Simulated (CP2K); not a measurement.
# C2H4BN (SMILES BC1=NC1) at PM6

What is the energy difference between two shapes of C2H4BN at PM6? 

The results are computed with CP2K 2026.2.

2 further runs of the same task are left out: 1 that didn't finish, 1 set aside as unsound or not needed.

## 1. Starting point

C2H4BN: 8 atoms, total charge 0, spin state singlet. SMILES: `BC1=NC1`. The coordinates come from a GFN2-xTB relaxation.

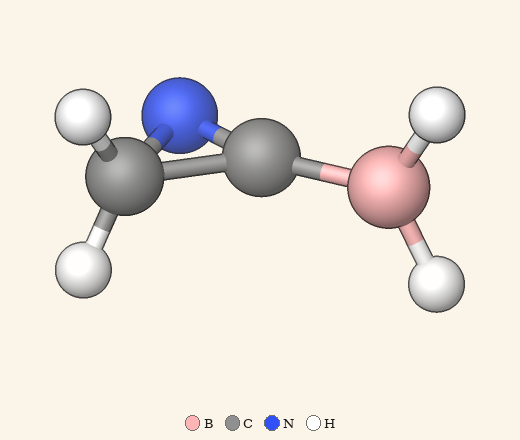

Viewed from a chosen angle; boron pink, carbon grey, nitrogen blue, hydrogen white.

## 2. Energy and gradient at PM6

The input, molecule.inp:

```
&GLOBAL
    PROJECT molecule
    RUN_TYPE ENERGY_FORCE
    PRINT_LEVEL MEDIUM
&END GLOBAL

&FORCE_EVAL
    METHOD QUICKSTEP
    &DFT
        CHARGE 0
        MULTIPLICITY 1
        &QS
            METHOD PM6
            EPS_DEFAULT 1.0E-10
            &SE
                &COULOMB
                    CUTOFF [angstrom] 50
                    RC_RANGE [angstrom] 0
                &END COULOMB
                &EXCHANGE
                    CUTOFF [angstrom] 50
                    RC_RANGE [angstrom] 0
                &END EXCHANGE
            &END SE
        &END QS
        &POISSON
            PERIODIC NONE
            POISSON_SOLVER ANALYTIC
        &END POISSON
        &SCF
            SCF_GUESS ATOMIC
            EPS_SCF 1.0E-07
            MAX_SCF 30
            &OT ON
                MINIMIZER DIIS
                PRECONDITIONER FULL_ALL
            &END OT
            &OUTER_SCF
                EPS_SCF 1.0E-07
                MAX_SCF 5
            &END OUTER_SCF
        &END SCF
        &PRINT
            &MOMENTS
                PERIODIC F
                REFERENCE COM
                MAX_MOMENT 1
            &END MOMENTS
            &MO_CUBES
                NLUMO 1
                NHOMO -1
                WRITE_CUBE F
            &END MO_CUBES
            &HIRSHFELD OFF
            &END HIRSHFELD
        &END PRINT
    &END DFT
    &SUBSYS
        &CELL
            ABC [angstrom] 19.6 18.8 18.8
            PERIODIC NONE
        &END CELL
        &COORD
            UNIT bohr
            B     -2.3789195     1.2128829    -0.8429879
            C     -0.5383263    -0.6502548     0.1772185
            N      0.2699663    -2.6980565     1.0948506
            C      2.2357161    -0.8290984     0.6726669
            H     -2.7792580     1.2498838    -3.0126581
            H     -3.3354044     2.6530999     0.5280651
            H      3.0176470     0.1509891     2.2915386
            H      3.5085978    -1.0894460    -0.9087126
        &END COORD
        &TOPOLOGY
            &CENTER_COORDINATES
            &END CENTER_COORDINATES
        &END TOPOLOGY
    &END SUBSYS
    &PRINT
        &FORCES ON
        &END FORCES
    &END PRINT
&END FORCE_EVAL
```

Run with:

```console
$ OMP_NUM_THREADS=1 cp2k.psmp -i molecule.inp > molecule.out 2>&1
```

The log of the run, cut to the lines that bear on the results:

```text
CP2K| version string:                                       CP2K version 2026.2
[...]
 GLOBAL| Method name                                                        CP2K
[...]
 GLOBAL| Run type                                                   ENERGY_FORCE
[...]
                             - Atoms:                                          8
[...]
                             - Spherical basis functions:                     20
[...]
 Number of electrons:                                                         20
[...]
     1 OT DIIS     0.15E+00    0.0     0.36333894       -15.6907952085 -1.57E+01
[...]
     9 OT DIIS     0.15E+00    0.0     0.00000003       -19.4992699546 -8.24E-13
  *** SCF run converged in     9 steps ***
  Core-core repulsion energy [eV]:                           1104.47910364663517
  Core Hamiltonian energy [eV]:                              -831.32686223373992
  Two-electron integral energy [eV]:                        -1607.50872214242690
  Electronic energy [eV]:                                   -1635.08122330495348
  Total energy [eV]:                                         -530.60211965831820
  Atomic reference energy [eV]:                               534.52218026283765
  Heat of formation [kcal/mol]:                                90.39875223673997
[...]
 SE_DIPOLE| Moment [Debye]         -0.01178763      -2.62348312       1.02099799
 SE_DIPOLE| Derivative [a.u.]       0.00000000       0.00000000       0.00000000
 *** WARNING in qs_scf_post_se.F:140 :: Printing of MO cube files not ***
 *** implemented for Semi-Empirical method.                           ***
 ENERGY| Total FORCE_EVAL ( QS ) energy [hartree]            -19.499269954639811
 FORCES| Atomic forces [hartree/bohr]
 FORCES|   Atom     x               y               z               |f|
 FORCES|      1 -1.58974991E-02  1.39410509E-02 -7.91019286E-03   2.25755294E-02
 FORCES|      2 -1.60761901E-02  2.07669642E-02 -1.05929107E-02   2.83181999E-02
 FORCES|      3 -1.65142351E-02 -6.53328550E-02  2.29366265E-02   7.11842028E-02
 FORCES|      4  3.26180660E-02  2.53639381E-02 -4.57921673E-03   4.15720676E-02
 FORCES|      5  1.79493451E-04 -2.03016526E-03 -9.20738198E-03   9.43025301E-03
 FORCES|      6 -2.41477266E-03  4.58606994E-03  7.83762875E-03   9.39636040E-03
 FORCES|      7  8.63502080E-03  2.18486340E-03  2.97536652E-03   9.39095406E-03
 FORCES|      8  9.47011671E-03  5.20133701E-04 -1.45991946E-03   9.59609371E-03
 FORCES| Sum     2.77555756E-17 -1.03736464E-15  4.16333634E-16
 FORCES| Total atomic force                                       1.11813660E-15
[...]
```

Wall time 1.2 s (1 thread of Intel Xeon 6975P-C (Granite Rapids), shared host); peak memory 0.19 GiB.

## 3. The distorted shape

The input, qs.inp:

```
&GLOBAL
   PROJECT qs
   RUN_TYPE ENERGY_FORCE
   PRINT_LEVEL MEDIUM
&END

&FORCE_EVAL
   METHOD Quickstep
   &DFT
      &QS
         METHOD PM6
         EPS_DEFAULT 1.0E-10
         &SE
            &COULOMB
               CUTOFF [angstrom] 50
               RC_RANGE [angstrom] 0
            &END
            &EXCHANGE
               CUTOFF [angstrom] 50
               RC_RANGE [angstrom] 0
            &END
         &END
      &END
      &POISSON
         PERIODIC NONE
         POISSON_SOLVER ANALYTIC
      &END
      &SCF
         SCF_GUESS ATOMIC
         EPS_SCF 1.0E-07
         MAX_SCF 30
         &OT
            MINIMIZER DIIS
            PRECONDITIONER FULL_ALL
         &END
         &OUTER_SCF
            EPS_SCF 1.0E-07
            MAX_SCF 5
         &END
      &END
      &PRINT
         &MOMENTS
            PERIODIC F
            REFERENCE COM
            MAX_MOMENT 1
         &END
         &MO_CUBES
            NLUMO 1
            NHOMO -1
            WRITE_CUBE F
         &END
         &HIRSHFELD OFF
         &END
      &END
   &END
   &SUBSYS
      &CELL
         ABC 19.7 18.8 18.9
         PERIODIC NONE
      &END
      &COORD
         UNIT bohr
         B     -2.2255890     1.1806933    -0.8072135
         C     -0.5707048    -0.6325518     0.0898603
         N      0.2760984    -2.7650605     1.0467363
         C      2.2544414    -0.8262771     0.8627242
         H     -2.9058697     1.1006502    -3.1848764
         H     -3.2930160     2.5668925     0.7799108
         H      2.8892646     0.2582103     2.2386603
         H      3.7521967    -1.1478159    -0.7248706
      &END
      &TOPOLOGY
         &CENTER_COORDINATES
         &END
      &END
   &END
   &PRINT
      &FORCES ON
      &END
   &END
&END
```

Run with:

```console
$ OMP_NUM_THREADS=1 cp2k.psmp qs.inp > qs.out
```

The log of the run, cut to the lines that bear on the results:

```text
CP2K| version string:                                       CP2K version 2026.2
[...]
 GLOBAL| Method name                                                        CP2K
[...]
 GLOBAL| Run type                                                   ENERGY_FORCE
[...]
                             - Atoms:                                          8
[...]
                             - Spherical basis functions:                     20
[...]
 Number of electrons:                                                         20
[...]
     1 OT DIIS     0.15E+00    0.0     0.35451241       -15.7431292208 -1.57E+01
[...]
    10 OT DIIS     0.15E+00    0.0     0.00000009       -19.4695956365 -6.47E-13
  *** SCF run converged in    10 steps ***
  Core-core repulsion energy [eV]:                           1095.18200292947358
  Core Hamiltonian energy [eV]:                              -828.40749783630361
  Two-electron integral energy [eV]:                        -1593.13829097926850
  Electronic energy [eV]:                                   -1624.97664332593808
  Total energy [eV]:                                         -529.79464039646427
  Atomic reference energy [eV]:                               534.52218026283765
  Heat of formation [kcal/mol]:                               109.01966785331985
[...]
 *** WARNING in qs_scf_post_se.F:140 :: Printing of MO cube files not ***
 *** implemented for Semi-Empirical method.                           ***
 ENERGY| Total FORCE_EVAL ( QS ) energy [hartree]            -19.469595636490457
 FORCES| Atomic forces [hartree/bohr]
 FORCES|   Atom     x               y               z               |f|
 FORCES|      1 -1.09576340E-01  8.09783014E-02 -6.64607583E-02   1.51596478E-01
 FORCES|      2  9.07799466E-02 -9.67440195E-02  4.62657947E-02   1.40502412E-01
 FORCES|      3 -2.02838441E-02  1.22451235E-02 -1.97275119E-03   2.37753892E-02
 FORCES|      4  1.96417604E-03 -1.72391755E-02 -7.27011871E-02   7.47429579E-02
 FORCES|      5  1.84192167E-02  6.03871203E-03  5.10014183E-02   5.45607758E-02
 FORCES|      6  1.62782151E-02 -1.43333589E-02 -2.26463272E-02   3.13573213E-02
 FORCES|      7  2.18288770E-02  2.37988692E-02  4.51570283E-02   5.55161531E-02
 FORCES|      8 -1.94102469E-02  5.25554786E-03  2.13567825E-02   2.93341205E-02
 FORCES| Sum    -2.77555756E-17 -8.81239526E-16  1.52655666E-16
 FORCES| Total atomic force                                       8.94794516E-16
[...]
```

It took 1.1 s on 1 thread of Intel Xeon 6975P-C (Granite Rapids), shared host; peak memory 0.19 GiB.

## 4. Results

At PM6:

| quantity | value |
| --- | --- |
| first shape: total energy | -19.49927 Eh |
| first shape: dipole moment | 2.82 D |
| first shape: heat of formation at this unrelaxed shape | 90.4 kcal/mol |
| first shape: largest force on an atom | 3.660 eV/Å |
| distorted shape: total energy | -19.46960 Eh |
| distorted shape: dipole moment | 2.92 D |
| distorted shape: heat of formation at this unrelaxed shape | 109.0 kcal/mol |
| distorted shape: largest force on an atom | 7.795 eV/Å |
| energy change with the atoms displaced | 0.807 eV |

With the atoms displaced the energy rises by 0.81 eV (18.6 kcal/mol). The first shape isn't relaxed at this level, so the change isn't measured from a minimum. The largest force (first shape) is 3.66 eV/Å: the shape isn't a stationary point for this species at this level.
